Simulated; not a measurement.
## SnS2/SnS2 (1T bilayer): band gap by G0W0 on LDA

How far does one-shot GW move the LDA gap of SnS2/SnS2 (1T bilayer)?

Main program and level: unnamed code; LDA, then G0W0 on it, plane waves, PAW.

## (1) The structure

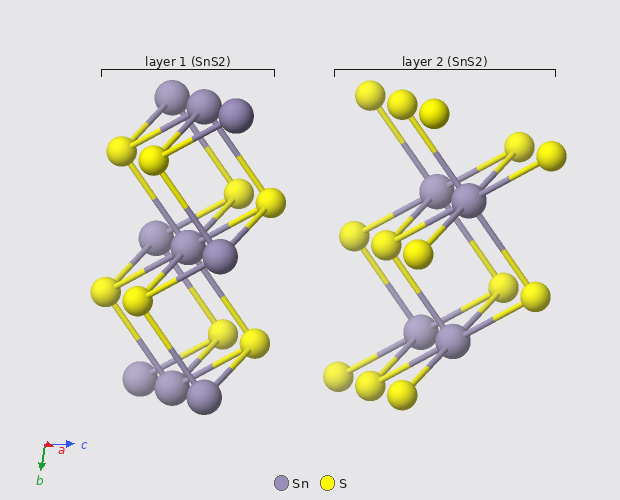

The cell as given, from the side, with the c axis across the page (tin purple, sulfur yellow). 2×2×1 cells are drawn. Bonds to atoms that aren't drawn are left out. Some periodic images of atoms are drawn too.

The cell holds 6 atoms: 2 Sn and 4 S. Cell: a = 3.625 Å, b = 3.625 Å, c = 40.700 Å, α = 90.0°, β = 90.0°, γ = 120.0°. Regions: layer 1 (SnS2), 3 atoms (1 Sn and 2 S); layer 2 (SnS2), 3 atoms (1 Sn and 2 S). Vacuum lies along c.

The structure was relaxed with LDA. The runs that relaxed it are not among those shown. The Coulomb interaction is cut off across the vacuum.

The logs state that the PAW files were generated under PBE.

## (2) Bands along the symmetry lines

Levels along a band path and on the mesh show where this functional puts the band edges.

This step: DFT, LDA, plane waves, PAW; PAW set soft_1.

Contents of input.yaml:

```yaml
crystal:
  lattice:
    - [3.6253644317, 0.0, 0.0]
    - [-1.8126822159, 3.1396576958, 0.0]
    - [0.0, 0.0, 40.7]
  atoms:
    - { symbol: Sn, position: [0.0, 0.0, 0.4284781192] }
    - { symbol: S, position: [0.3333333333, 0.6666666667, 0.4644978427] }
    - { symbol: S, position: [0.6666666667, 0.3333333333, 0.3925396958] }
    - { symbol: Sn, position: [0.3333333333, 0.6666666667, 0.5715218808] }
    - { symbol: S, position: [0.6666666667, 0.3333333333, 0.6074603042] }
    - { symbol: S, position: [0.0, 0.0, 0.5355021573] }
  periodic: [true, true, false]
kpoints:
  mp_grid: { grid: [6, 6, 1] }
  band_path:
    path:
      - [0, 0, 0]
      - [0.5, 0, 0]
      - [0.3333333333333, 0.3333333333333, 0]
      - [0, 0, 0]
    npoints: 10
hamiltonian:
  xc: lda
  pseudopotentials: { kind: paw, paw: { folder: soft_1 }, xc_functional: pbe }
scf:
  occupations: { method: fermi_dirac, width: 0.02 }
  n_extra_bands: 6
output:
  eigenvalues: true
  write_density: true
  write_potential: true
  elf: true
  volumetric_format: npy
```

Command:

```console
$ dft run input.yaml --threads 4 --pin off --max-ram 17510MiB --backend cpu --events-out ev --progress --plain --runs-dir out
```

Numbers of over 12 decimals in the logs are rounded to 6 here.

Log:

```text
scf.n_extra_bands = 6 over 26 filled bands (N_el = 52.0): the run solves 32 bands
Engine: dft, aarch64-unknown-linux-gnu
Pseudopotentials: kind: paw
Pseudopotential: Sn, paw, valence charge 14, recommended cutoff 420 eV (normal), soft_1/Sn.paw
Pseudopotential: S, paw, valence charge 6, recommended cutoff 420 eV (normal), soft_1/S.paw
Functional definition: SPW92
  exchange = slater_x
  correlation = pw_c
Crystal: 6 atoms, lattice volume = 463.264 Å³
Basis set: ecut = 420 eV, 8933 PW (Γ)
Bands: 32, of which v1, the nominal top of the filled ones, is band 26 counted from 1 (25 counted from 0)
Symmetry: 12 space group operations
Space group: P-3m1 (ITA 164), of the structure as read, at distance tolerance 7.7e-5 Å
k-points: 7 of 36
Non-local potential: Sn, projectors of the file, l = 0: 2, l = 1: 2, l = 2: 2, l = 3: 1
Non-local potential: S, projectors of the file, l = 0: 2, l = 1: 2, l = 2: 1
PAW form: soft (Blöchl's): semilocal exchange-correlation on the pseudo side does not see the compensation charge
PAW frozen core: Sn, regenerated for the run's functional, and the local potential with it (the file was generated under x = pbe(κ = 0.804, μ = 0.219515), c = pbe(β = 0.066725))
PAW frozen core: S, regenerated for the run's functional, and the local potential with it (the file was generated under x = pbe(κ = 0.804, μ = 0.219515), c = pbe(β = 0.066725))
PAW one-centre angular grid: Sn, 590 points (default); XC on 64 Gauss nodes
PAW one-centre angular grid: S, 110 points (default); XC on 64 Gauss nodes
Initial density: superposition of atomic densities (neutral atoms: chi_scale 0, normalization atom)
Initial wavefunctions: pseudopotential atomic-orbital guess
Functional: x = slater, c = lda
SCF iter   1: F=—  HF=-15240.579145 eV  |F-HF|=—  |Δ(HF+E_count)|=         —  Δρ=2.07e-2  dr2=2.99e0  ethr=3.10e-3  ⟨swp⟩=18.6  Hψ=1956  notcnv=0
preconditioner: auto → Resta (q_TF=auto, 1.895 Å⁻¹)  ε∞=1.7  [insulator: Δε(μ)=1.688 eV  Ē_g=15.142 eV  σ=0.020 eV  W_gap=1.00  n_scr=24 (ndim 8)  ℏωp=12.4 eV  f_vac=0.693  D(μ)=0.00/eV (n_scr^D=0)  ε∞_Penn≈1.7  vacuum switching on, ρ_ref=1.7e-2 e/Å³]
SCF iter   2: F=—  HF=-15239.628760 eV  |F-HF|=—  |Δ(HF+E_count)|=   9.50e-1  Δρ=8.18e-3  dr2=2.63e-1  ethr=3.10e-3  ⟨swp⟩=4.9  Hψ=572  notcnv=0  defer=12
SCF iter   3: F=—  HF=-15239.574324 eV  |F-HF|=—  |Δ(HF+E_count)|=   5.44e-2  Δρ=3.84e-3  dr2=5.97e-2  ethr=5.06e-4  ⟨swp⟩=4.0  Hψ=457  notcnv=0  defer=12
SCF iter   4: F=—  HF=-15239.576567 eV  |F-HF|=—  |Δ(HF+E_count)|=   2.24e-3  Δρ=1.81e-3  dr2=1.01e-1  ethr=1.15e-4  ⟨swp⟩=4.9  Hψ=494  notcnv=0  defer=12
SCF iter   5: F=—  HF=-15239.566025 eV  |F-HF|=—  |Δ(HF+E_count)|=   1.05e-2  Δρ=8.04e-4  dr2=1.01e-2  ethr=1.15e-4  ⟨swp⟩=3.7  Hψ=341  notcnv=0  defer=12
SCF iter   6: F=—  HF=-15239.565038 eV  |F-HF|=—  |Δ(HF+E_count)|=   9.87e-4  Δρ=2.09e-4  dr2=4.64e-4  ethr=1.94e-5  ⟨swp⟩=2.9  Hψ=335  notcnv=0  defer=12
SCF iter   7: F=—  HF=-15239.565030 eV  |F-HF|=—  |Δ(HF+E_count)|=   7.70e-6  Δρ=4.93e-5  dr2=7.66e-6  ethr=8.92e-7  ⟨swp⟩=3.7  Hψ=504  notcnv=0  defer=12
SCF iter   8: F=—  HF=-15239.565122 eV  |F-HF|=—  |Δ(HF+E_count)|=   9.21e-5  Δρ=1.68e-5  dr2=6.85e-7  ethr=1.47e-8  ⟨swp⟩=4.1  Hψ=613  notcnv=0  defer=12
SCF iter   9: F=-15239.565122 eV  HF=-15239.565122 eV  |F-HF|=2.15e-8  |Δ(HF+E_count)|=   1.94e-7  Δρ=2.85e-6  dr2=3.91e-8  ethr=1.92e-10  ⟨swp⟩=17.3  Hψ=1082  notcnv=0
SCF 1 converged in 9 iterations: F = -15239.565122 eV  dr2 = 3.91e-8
  greatest PAW one-centre occupation: 0.995 electrons in one spin orbital (limit 2), on the Sn atom at site 3 (counted from 0), in its partial waves of l = 2
NSCF: frozen V_eff on 31 k-points
WARN: The output density's exchange-correlation potential varies sharply where the density is thin. Do not read a vacuum level from v_tot or v_xc, or from such a field of the output density. On a cell that repeats whose density bears no net charge and no dipole along the vacuum's axis use v_es (v_loc + v_h of the components); under efield.dipole_correction with no amplitude use v_es + v_field, which holds any externa [...]
SCF converged after 9 iterations
Free energy (F): -15239.565122 eV
Harris-Foulkes:  -15239.565122 eV  (|F-HF|=2.15e-8)
Internal energy: -15239.565122 eV  (E = F + TS)
E sigma→0 (E₀):  -15239.565122 eV
Fermi energy:    -6.252077 eV
--- Per-component energies (eV) ---
  E_band       = -928.223180
  E_kinetic    = 764.274361
  E_local      = -144835.319355  (includes V_loc(G=0)·N_el)
  E_nonlocal   = 442.628417
  E_hartree    = 71945.789521
  E_xc         = -601.469580
  E_vxc        = -492.740833  (∫ρ·V_xc dr)
  E_paw        = -10763.080793  (= ΣΔE_a)
  E_vpaw       = -698.660347  (= ΣTr[D̂ρ^β])
  E_aug_tail   = 0.000563  (compensation charges beyond the density's cutoff)
  E_ewald      = 67806.149171
  E_core_change = 1.462573  (= ΣΔE_core)
  E_smearing   = -0.000000  (= −TS)
  E_closure    = -0.000000  (closes the sum)
  Σ components = -15239.565122   (vs F -15239.565122, Δ=0.00e0)
--- Band table (eV; the first three rows and the last of 7) ---
  k-point 0: bands = [... 22 lower, -7.0363, -7.0363, -6.9598, -6.9598, -4.6833, -3.9949, -3.2691, -3.1512, ... 2 higher]
  k-point 1: bands = [... 22 lower, -7.9030, -7.1167, -6.9793, -6.8517, -3.9634, -3.8829, -2.4338, -2.1228, ... 2 higher]
  k-point 2: bands = [... 22 lower, -7.7701, -7.1761, -7.1184, -6.9931, -5.0593, -4.7547, -2.2182, -1.9362, ... 2 higher]
  k-point 6: bands = [... 22 lower, -7.7645, -7.6661, -7.6661, -7.4735, -4.2044, -4.2044, -1.3817, -0.8742, ... 2 higher]
```

Wall time 7.2 s (4 threads of Arm Neoverse V1, shared host); peak memory 0.76 GiB; 27 s of CPU time.

Numbers from this step:

| Quantity | Value |
| --- | --- |
| filled bands | 26 |
| gap | 1.180 eV |
| valence top at | k = (0.150, 0.000, 0.000) |
| conduction bottom at | M |
| least direct gap | 1.420 eV |
| cell height | 40.7 Å |
| thickness between outer atoms | 8.747 Å |
| ionisation potential (top face) | 6.850 eV |
| electron affinity (top face) | 5.670 eV |

Over mesh and path the gap is 1.180 eV, from k = (0.150, 0.000, 0.000) to k = (0.500, 0.000, 0.000). The least direct gap found is 1.420 eV, at k = (0.500, 0.000, 0.000). On the 6×6×1 mesh alone the same run gives 1.182 eV, so that mesh misses an edge of LDA: 1.182 − 1.180 = +0.002 eV. The program's warnings for this run: xc potential rough in thin density.

Electronic bands along the path, in eV, zero at the top of the highest nominally filled band:

```csv
point,band 23,band 24,band 25,band 26,band 27,band 28,band 29,band 30
Γ,-0.19,-0.19,-0.11,-0.11,2.17,2.85,3.58,3.70
M,-0.96,-0.44,-0.28,-0.24,1.18,1.64,4.45,4.61
K,-0.91,-0.82,-0.82,-0.62,2.65,2.65,5.47,5.98
Γ,-0.19,-0.19,-0.11,-0.11,2.17,2.85,3.58,3.70
```

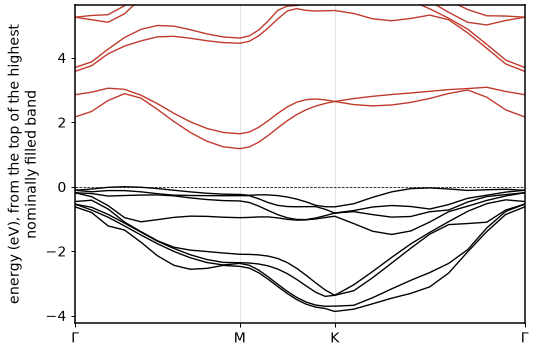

Electronic bands along the path; lines of filled and empty bands in two colours.

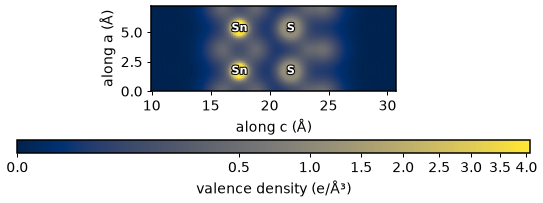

Valence density in the ca plane at fractional y = 0.000, with atoms of Sn and S within 0.2 Å of it. It is the smooth field of the valence electrons, not physical close to the nuclei. The map starts off the cell's origin, so that atoms lie inside it. The colour scale is stretched toward low values. The far vacuum is left out of the map.

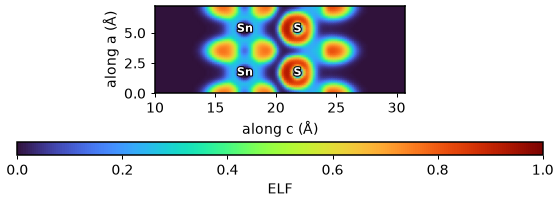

ELF in the ca plane at fractional y = 0.000, with atoms of Sn and S within 0.2 Å of it. It is the smooth field of the valence electrons, not physical close to the nuclei. The map starts off the cell's origin, so that atoms lie inside it. The far vacuum is left out of the map.

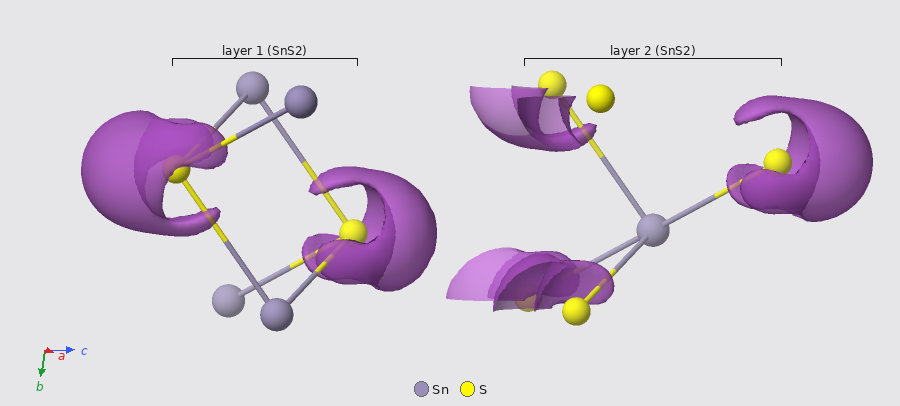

Surface of ELF = 0.85. Bonds to atoms that aren't drawn are left out.

## (3) The quasiparticle correction

G0W0 replaces the xc potential by a self-energy built once from the orbitals of the start. Levels are corrected in the window of bands that the input names, at points of the mesh.

This step: G0W0 on LDA, plane waves, PAW; PAW set soft_1.

input.yaml, the sections that differ from step 2:

```yaml
kpoints:
  mp_grid: { grid: [6, 6, 1] }
scf:
  occupations: { method: fixed }
  convergence: { dr2_threshold: 1.0e-10 }
gw:
  n_empty_bands: 683
  ecut_chi: 75.0
  qp_bands: [v2, c2]
  qp_kpoints: band_edges
  screening: { model: contour_deformation }
# crystal, hamiltonian: as in step 2
# output: removed
```

Log:

```text
[...]
Crystal: 6 atoms, lattice volume = 463.264 Å³
Basis set: ecut = 420 eV, 8933 PW (Γ)
Bands: 32, of which v1, the nominal top of the filled ones, is band 26 counted from 1 (25 counted from 0)
Symmetry: 12 space group operations
[...]
k-points: 7 of 36
[...]
SCF iter   1: F=—  HF=-15240.578881 eV  |F-HF|=—  |Δ(HF+E_count)|=         —  Δρ=2.06e-2  dr2=2.99e0  ethr=3.10e-3  ⟨swp⟩=8.0  Hψ=1268  notcnv=0  defer=28
[...]
SCF iter  13: F=-15239.565122 eV  HF=-15239.565122 eV  |F-HF|=2.91e-11  |Δ(HF+E_count)|=  4.00e-11  Δρ=2.55e-8  dr2=3.74e-12  ethr=1.00e-12  ⟨swp⟩=4.0  Hψ=541  notcnv=0
SCF 1 converged in 13 iterations: F = -15239.565122 eV  dr2 = 3.74e-12
[...]
NSCF: frozen V_eff on 7 k-points
G₀W₀ screening: q 1/7
[... further progress lines ...]
SCF converged after 13 iterations
Free energy (F): -15239.565122 eV
[...]
Internal energy: -15239.565122 eV  (E = F + TS)
E sigma→0 (E₀):  -15239.565122 eV
Fermi energy:    -6.851648 eV
[...]
--- Band table (eV; the first three rows and the last of 7) ---
  k-point 0: bands = [... 22 lower, -7.0363, -7.0363, -6.9598, -6.9598, -4.6833, -3.9949, -3.2691, -3.1512, ... 2 higher]
  k-point 1: bands = [... 22 lower, -7.9030, -7.1167, -6.9793, -6.8516, -3.9634, -3.8829, -2.4339, -2.1228, ... 2 higher]
  k-point 2: bands = [... 22 lower, -7.7701, -7.1761, -7.1184, -6.9931, -5.0593, -4.7547, -2.2182, -1.9362, ... 2 higher]
  k-point 6: bands = [... 22 lower, -7.7645, -7.6661, -7.6661, -7.4734, -4.2044, -4.2044, -1.3817, -0.8742, ... 2 higher]
--- G₀W₀: contour deformation, 7 samples at zero and on the imaginary axis and 2 off it, 36 q-points, 683 empty bands' worth ---
  eigenvalues of the whole cell's RPA ε∞ on this k-mesh (on a slab, of 1 + 4πα/V) = 1.2308, 3.2575, 3.2575; static W/v taken at q = 0 is 0.469353
  gw.qp_kpoints: band_edges: 6 of 7 stored k-points solved, in 1 pass; an edge of the gap read off the rows below is read off those points alone
    valence top: of the k-points left out ik 6 came nearest to being solved in a further pass, in band 26 (counted from 1, as in the quasiparticle table): it holds the edge there only if its correction is more favourable than any solved in that band by at least 0.620 eV; those differ by 0.086 eV
    conduction bottom: of the k-points left out ik 6 came nearest to being solved in a further pass, in band 27 (counted from 1, as in the quasiparticle table): it holds the edge there only if its correction is more favourable than any solved in that band by at least 1.465 eV; those differ by 0.123 eV
    ik  band        ε_KS         Σx   Σc(E_QP)       V_xc       Z   E_QP_lin       E_QP  E_QP is
     0    25     -6.9598   -18.3914     1.8064   -16.2530  0.7349    -7.2941    -7.2918  root
     0    26     -6.9598   -18.3914     1.8064   -16.2530  0.7349    -7.2941    -7.2918  root
     0    27     -4.6833   -11.6891    -3.2410   -15.8161  0.7759    -3.7852    -3.7974  root
     0    28     -3.9949   -11.9423    -3.4141   -16.2874  0.7667    -3.0466    -3.0638  root
     1    25     -6.9793   -18.2652     1.8623   -16.0571  0.7333    -7.3277    -7.3251  root
     1    26     -6.8516   -18.3482     1.8096   -16.2047  0.7357    -7.1879    -7.1856  root
     1    27     -3.9634   -11.7444    -3.5321   -16.2105  0.7553    -3.0110    -3.0295  root
     1    28     -3.8829   -11.7457    -3.5677   -16.2570  0.7540    -2.9196    -2.9394  root
     2    25     -7.1184   -18.1005     2.1827   -15.4854  0.7306    -7.5554    -7.5508  root
     2    26     -6.9931   -18.3068     1.8807   -16.0713  0.7335    -7.3507    -7.3480  root
     2    27     -5.0593   -10.5944    -3.2586   -14.7055  0.7676    -4.1945    -4.2069  root
     2    28     -4.7547   -10.6994    -3.3956   -14.9760  0.7647    -3.8587    -3.8737  root
     3    25     -7.1277   -18.1940     2.1884   -15.5673  0.7295    -7.5709    -7.5660  root
     3    26     -7.0895   -18.3048     1.9241   -16.0155  0.7320    -7.4577    -7.4547  root
     3    27     -5.6698   -10.4183    -3.0667   -14.2963  0.7708    -4.8491    -4.8586  root
     3    28     -5.2070   -10.7285    -3.2367   -14.8199  0.7669    -4.3400    -4.3524  root
     4    25     -7.5414   -17.7580     2.2934   -15.0121  0.7230    -8.0003    -7.9939  root
     4    26     -6.8856   -18.2624     2.0678   -15.7921  0.7335    -7.2916    -7.2880  root
     4    27     -4.1113   -11.7240    -3.4980   -16.1539  0.7515    -3.1593    -3.1795  root
     4    28     -3.8895   -11.8110    -3.5996   -16.3518  0.7467    -2.9261    -2.9483  root
     5    25     -7.5013   -17.8325     2.2733   -15.1061  0.7220    -7.9607    -7.9543  root
     5    26     -7.0724   -18.1873     2.1275   -15.6419  0.7304    -7.4945    -7.4903  root
     5    27     -4.6760   -11.1470    -3.2985   -15.3233  0.7590    -3.7832    -3.7983  root
     5    28     -4.2820   -11.5388    -3.4416   -15.8908  0.7522    -3.3526    -3.3715  root
```

It took 10 min on 4 threads; peak memory 5.3 GiB; 40 min of CPU time.

This step gave:

```yaml
bands_summed: 709
plane_waves_in_the_screening_matrix: 723
q_points_in_the_mesh: 36
g0w0_gap_over_the_corrected_points: 2.327 eV
k_of_the_valence_top: 0, 0.1667, 0
k_of_the_conduction_bottom: 0, -0.5, 0
starting_gap_on_the_mesh: 1.182 eV
z_at_the_valence_top: 0.7357
z_at_the_conduction_bottom: 0.7708
least_direct_g0w0_gap_over_the_corrected_points: 2.596 eV
```

Over 6 of 7 irreducible mesh points the G0W0 gap is 2.327 eV, from k = (0.000, 0.167, 0.000) to k = (0.000, -0.500, 0.000). The LDA gap of this run on the mesh is 1.182 eV. The two states that bound the G0W0 gap lie that far apart at the start, so the correction of the gap is 2.327 − 1.182 = +1.145 eV.

Labels follow the order of the start: v1 is the top filled band, c1 the lowest empty one; levels that stay degenerate share a row, the window can cut a multiplet, doubted levels are not marked in this list, bands outside the window were not corrected, and the list may be a part of the corrected levels. The levels before and after the correction (eV, zero at the valence-band top of each column):

|  | conduction bottom | valence top |
| --- | --- | --- |
| Kohn-Sham | 1.18 | 0.00 |
| G0W0 | 2.33 | 0.00 |

|  | level | occupation | energy (eV) |
| --- | --- | --- | --- |
| Kohn-Sham | (0 0.167 0) v2 | 2 | -0.128 |
| Kohn-Sham | (0 0.167 0) v1 | 2 | 0.000 |
| Kohn-Sham | (0 0.167 0) c1 | 0 | 2.888 |
| Kohn-Sham | (0 0.167 0) c2 | 0 | 2.969 |
| Kohn-Sham | (0 -0.5 0) v2 | 2 | -0.276 |
| Kohn-Sham | (0 -0.5 0) v1 | 2 | -0.238 |
| Kohn-Sham | (0 -0.5 0) c1 | 0 | 1.182 |
| Kohn-Sham | (0 -0.5 0) c2 | 0 | 1.645 |
| G0W0 | (0 0.167 0) v2 | 2 | -0.140 |
| G0W0 | (0 0.167 0) v1 | 2 | 0.000 |
| G0W0 | (0 0.167 0) c1 | 0 | 4.156 |
| G0W0 | (0 0.167 0) c2 | 0 | 4.246 |
| G0W0 | (0 -0.5 0) v2 | 2 | -0.380 |
| G0W0 | (0 -0.5 0) v1 | 2 | -0.269 |
| G0W0 | (0 -0.5 0) c1 | 0 | 2.327 |
| G0W0 | (0 -0.5 0) c2 | 0 | 2.833 |

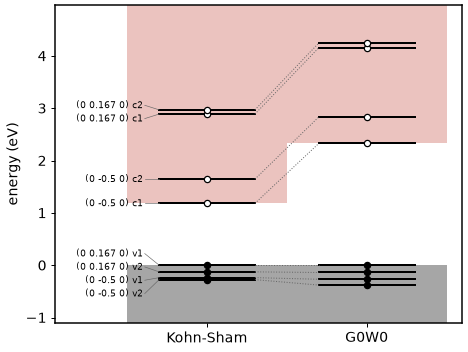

Levels before and after the correction. Shaded: valence and conduction bands. Filled marks are occupied levels, open marks empty ones.

The parts of the quasiparticle energy for the two states that bound the G0W0 gap, in eV on the run's own scale (QP = start + Σx + Σc − Vxc, with Σc at the quasiparticle energy):

```
             edge                       k  band   start       Σx      Σc      Vxc      Z      QP
      valence top   (0.000, 0.167, 0.000)    26  −6.852  −18.348   1.810  −16.205  0.736  −7.186
conduction bottom  (0.000, -0.500, 0.000)    27  −5.670  −10.418  −3.067  −14.296  0.771  −4.859
```

(Part 1 of 2 ends here.)

[Paths, hosts, dates, memory and timing lines, banners, echoed tables and standing remarks are left out of the program output.]

[Logs are printed without paths, hosts, clocks, repeated set-up lines and the standing remarks that a program may print on its own settings, such as how far it seeks lower states.]

[Runs of the session that timed out or met a known fault of the program may be left out.]

[Cells called generated may have been cut or substituted from an entry of the Crystallography Open Database or the Materials Project.]

[Hosts, paths, dates, database ids (printed as entryN), source tags and the programs' standing remarks are cut or masked in the printed files.]
